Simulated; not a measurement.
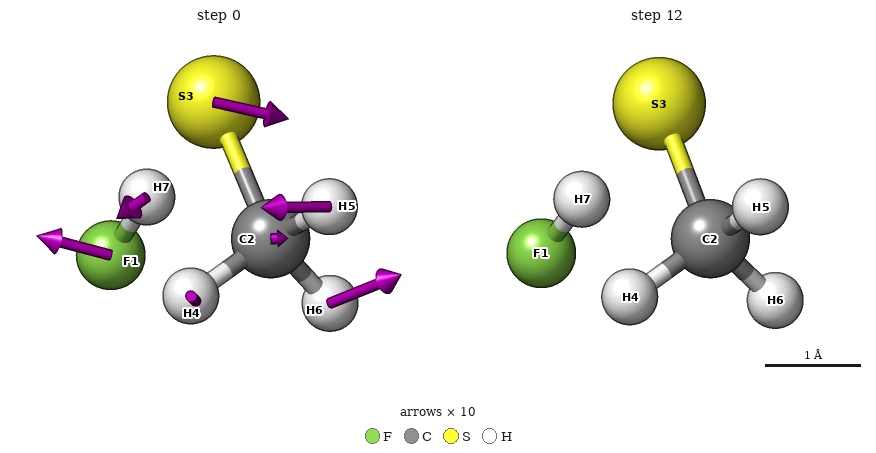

The structure of CH4FS (charge −1) before (left) and after (right) a relaxation, at one scale. The purple arrows give the displacements, magnified 10 times.

The picture is a ball-and-stick view, seen from a free direction.

Method: RKS PBE0-D4/def2-TZVPD.

Input
```yaml
crystal:
  periodic: [false, false, false]
  atoms:
    - {symbol: F, position_ang: [0.875211, -0.331160, -2.434174]}
    - {symbol: C, position_ang: [-0.469203, 0.234537, 0.791293]}
    - {symbol: S, position_ang: [1.033783, -0.756583, 0.415531]}
    - {symbol: H, position_ang: [-0.312251, 1.315687, 0.589376]}
    - {symbol: H, position_ang: [-0.751692, 0.130905, 1.860069]}
    - {symbol: H, position_ang: [-1.337599, -0.092629, 0.181328]}
    - {symbol: H, position_ang: [0.961751, -0.500658, -1.403524]}
basis:
  gaussian: {orbitals: def2-TZVPD}
total_charge: -1
hamiltonian: {xc: pbe0, dispersion: d4}
relax: {f_tol: 0.005, max_steps: 200}
```

Command:
```bash
dft run in.yaml --threads 2 --pin off --events-out ev --progress --plain --max-ram 5222MiB
```

What changed between the two?

Answer. H6 moves most after the best rigid fit: 0.10 Å. Largest moves by element: H 0.10 Å, S 0.08 Å, F 0.08 Å, C 0.02 Å. Near-neighbour distances that change, for instance: S3–H7 1.838 → 1.888 Å, F1–H7 1.048 → 1.010 Å, C2–S3 1.839 → 1.817 Å, C2–H4 1.111 → 1.096 Å. After 12 geometry steps the energy has fallen by 0.69 kcal/mol. Largest force component: 0.65 eV/Å at the start, 0.002 eV/Å at the end.

The PBE0-D4/def2-TZVPD relaxation behind this (7 atoms in its input) took 36 s on 2 threads (processor not recorded). The program was a development build.
